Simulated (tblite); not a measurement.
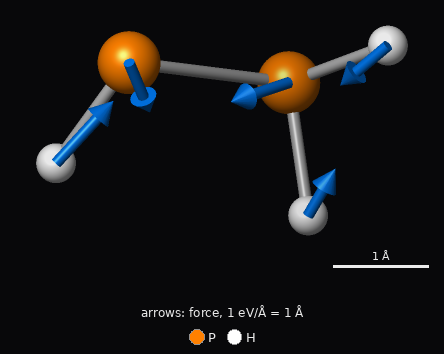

Starting geometry of P2H3 (charge −1) with the computed forces as blue arrows. The picture is a ball-and-stick view, seen from a free direction.

All numbers below come from GFN2-xTB geometry optimisation, gas phase in tblite 0.8.0. 

### Is this structure relaxed? If not, where do the atoms go?

It isn't relaxed: the largest force vector, on an H atom, is 0.90 eV/Å. The final displacements follow the starting forces only in part (cosine between the two patterns 0.53). Over 33 geometry steps the energy falls by 8.19 kcal/mol. The atom that moves furthest after the best rigid fit is an H atom (0.74 Å). Largest moves by element: H 0.74 Å, P 0.65 Å. Among the contacts that change: P–P 2.197 → 2.087 Å, H–P 1.422 → 1.370 Å, H–P 1.426 → 1.401 Å. Among the angles between lasting bonds that change: H–P–H 96.3° → 88.6°, P–P–H 95.3° → 90.4°, P–P–H 98.5° → 101.8°. Among other motions, groups turn about P–P by about 80°.

Cost: the GFN2-xTB geometry optimisation behind this (5 atoms in its input) took 0.14 s of wall time on one thread of Arm Neoverse N1, with a peak memory of 0.18 GiB. The host was shared with other jobs, which can slow a run.
